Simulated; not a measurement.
# C2H9InO2···CH4: what the fields show

Input file:

```
crystal:
  periodic: [false, false, false]
  atoms:
    - {symbol: In, position_ang: [-0.646737, 0.224323, 0.254921]}
    - {symbol: C, position_ang: [2.134294, -1.001206, -1.531121]}
    - {symbol: C, position_ang: [-1.313850, 1.517090, -1.316734]}
    - {symbol: C, position_ang: [-0.829656, -1.821750, 0.854482]}
    - {symbol: H, position_ang: [-0.401013, 1.448940, 2.279051]}
    - {symbol: O, position_ang: [-1.388402, 1.300908, 2.277372]}
    - {symbol: H, position_ang: [2.233414, -0.483316, -0.575851]}
    - {symbol: O, position_ang: [0.949656, 1.071573, 1.294343]}
    - {symbol: H, position_ang: [1.428508, -0.473360, -2.175021]}
    - {symbol: H, position_ang: [3.104746, -1.033754, -2.025955]}
    - {symbol: H, position_ang: [1.781445, -2.018117, -1.360356]}
    - {symbol: H, position_ang: [-0.473755, 1.783023, -1.960830]}
    - {symbol: H, position_ang: [-2.087341, 1.049543, -1.926288]}
    - {symbol: H, position_ang: [-1.715025, 2.429999, -0.873896]}
    - {symbol: H, position_ang: [-1.815107, -2.012226, 1.283337]}
    - {symbol: H, position_ang: [-0.065773, -2.039230, 1.602081]}
    - {symbol: H, position_ang: [-0.692775, -2.492809, 0.005601]}
    - {symbol: H, position_ang: [-1.595155, 0.749078, 3.036311]}
    - {symbol: H, position_ang: [1.392524, 1.801491, 0.858454]}
basis:
  gaussian: {orbitals: def2-TZVPP}
hamiltonian: {xc: pbe0, dispersion: d4}
output: {orbitals: {seedname: orbitals}}
```

Launched as:

```sh
dft run in.yaml --threads 4 --pin off --events-out ev --progress --plain --max-ram 66560MiB --backend cuda --devices 0, --max-vram 37GiB
```

The product side of a reaction path; geometry: PBE0-D4/def2-TZVP; core potentials replace the inner electrons of In.

Theory: RKS PBE0-D4/def2-TZVPP.

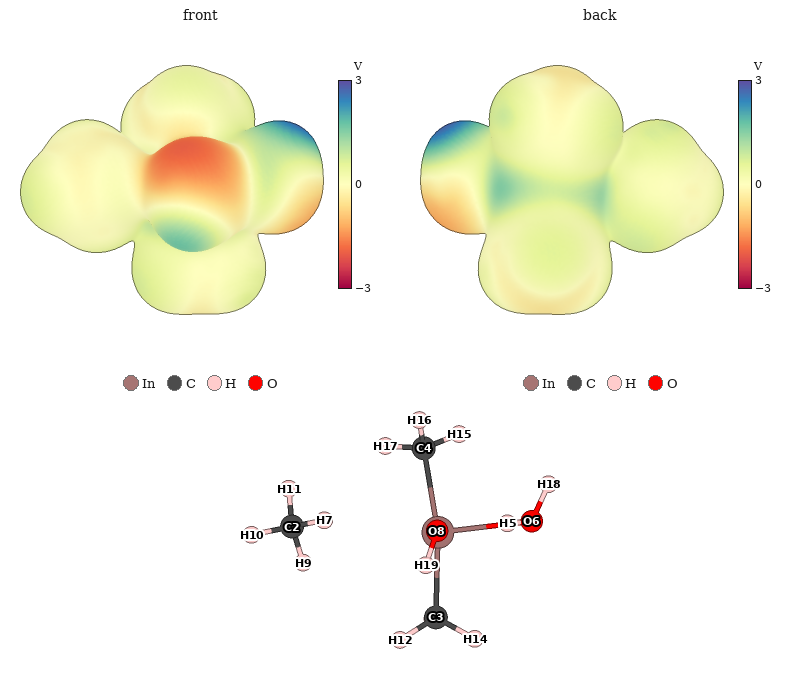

Figure 1. The electrostatic potential painted on the density surface at 0.002 e/bohr³, seen from the front and from behind; red is negative and blue positive. The bare structure is drawn below in the same view.

Which sites attract a positive test charge, and which a negative one?

Answer. A positive charge is drawn to the negative regions and a negative charge to the positive ones. The most negative region (about −1.9 V) lies over O8, the most positive (about +2.6 V) over H18. O8 is a likely acceptor of a hydrogen bond.

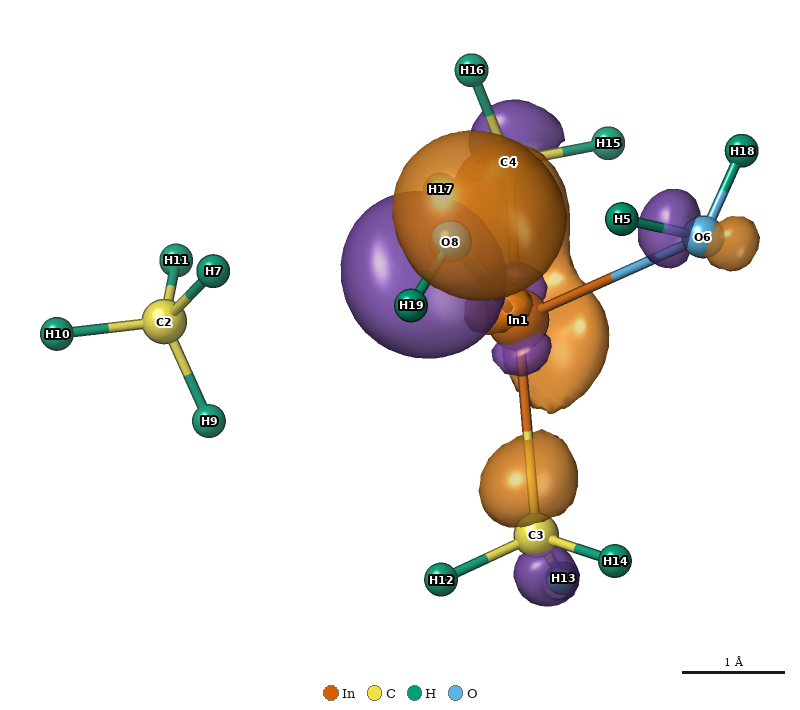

Figure 2. The HOMO−1 at ±0.15 Å⁻³ᐟ² (orange and purple are the two phases), seen at a tilt.

What is the character of this orbital?

Answer. Its weight (Hirshfeld) is mainly on O8 (about 55 %), In1 (about 15 %) and C4 (about 10 %). Its energy is −7.89 eV.

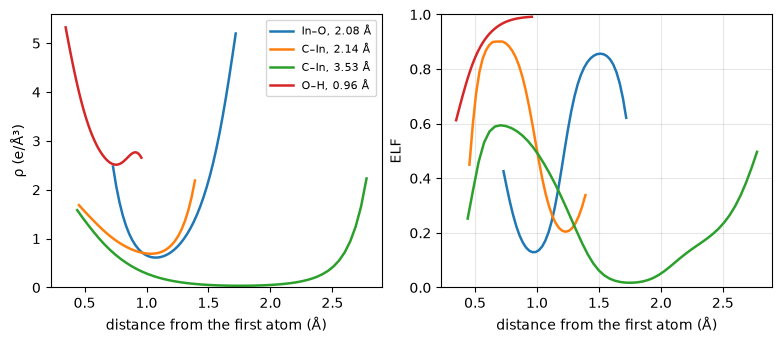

Figure 3. Electron density and electron localisation function along straight lines between neighbouring atoms. The curves leave out the atomic cores.

Compare the contacts.

Answer. In–O (2.08 Å): ρ is about 0.62 e/Å³ halfway; the ELF peaks at about 0.85 in the valence shell of O, 0.6 Å from its nucleus, and drops to about 0.15 between the two atoms.
C–In (2.14 Å): ρ at the midpoint is about 0.7 e/Å³; the ELF peaks at about 0.90 in the valence shell of C, 0.7 Å from its nucleus, and drops to about 0.20 between the two atoms.
C2···In1 (3.53 Å): the density falls to about 0.04 e/Å³ on the way; the ELF dips to about 0 between them.
O–H (0.96 Å): ρ is about 3.8 e/Å³ halfway; the ELF climbs to about 1 towards the hydrogen, as it does in any bond to H (a covalent bond by its length).

Timing: the PBE0-D4/def2-TZVPP run behind this (19 atoms in its input) took 3.4 s on one NVIDIA H100 GPU, with 4 threads of AMD EPYC 7R13. The host and GPU were shared, so the time is rough. The program was a development build.
